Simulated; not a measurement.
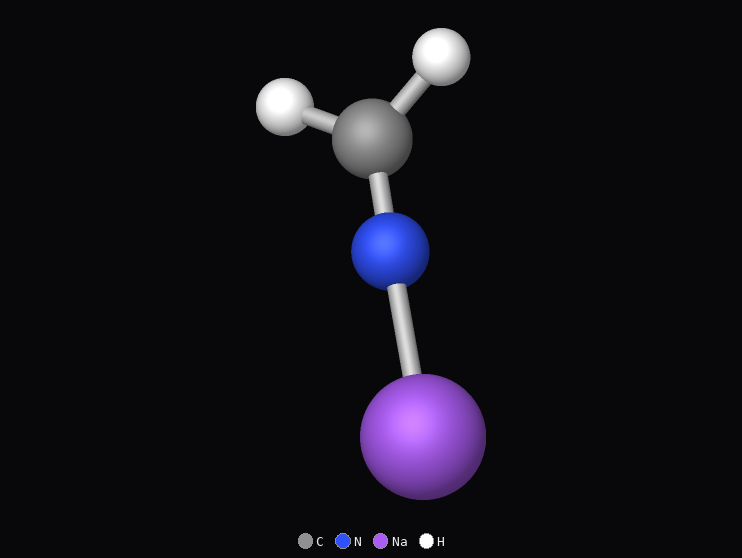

The computed structure is the end point of a PBE0-D4/def2-TZVP optimisation. No frequency run is at hand to confirm it as a minimum. Properties computed with RKS PBE0-D4/def2-TZVPP.

> Give the HOMO energy (Kohn–Sham orbital) at this level.

−3.50 eV.

> What is the LUMO energy (Kohn–Sham orbital)?

−1.39 eV.

Timing: the PBE0-D4/def2-TZVPP run behind this (5 atoms in its input) took 1.4 s (wall time) on 2 threads of Arm Neoverse V2. The host was shared with other jobs. The program was a development build.
